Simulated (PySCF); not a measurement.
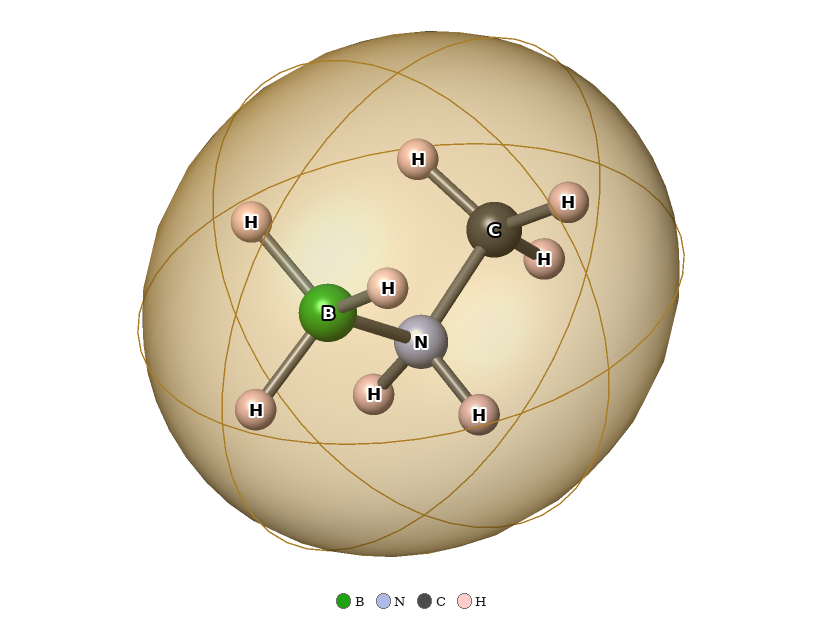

The ellipsoid shows the static dipole polarisability: its half-axes are proportional to the principal values. Geometry: a frame of a GFN2-xTB molecular-dynamics simulation, not a minimum. Computed with PBE0/def2-SVPD (PySCF 2.14.0).

How large and how anisotropic is the polarisability?

Answer. Principal values 41.1, 42.0, 48.4 bohr³; mean 43.8 bohr³ (6.50 Å³); anisotropy 6.9 bohr³, so the longest axis is 1.18 times the shortest.

Cost: the TDDFT PBE0/def2-SVPD run behind this (11 atoms in its input) took 5.4 s on one thread of Arm Neoverse V2, with a peak memory of 0.53 GiB. The host was shared with other jobs, which can slow a run.
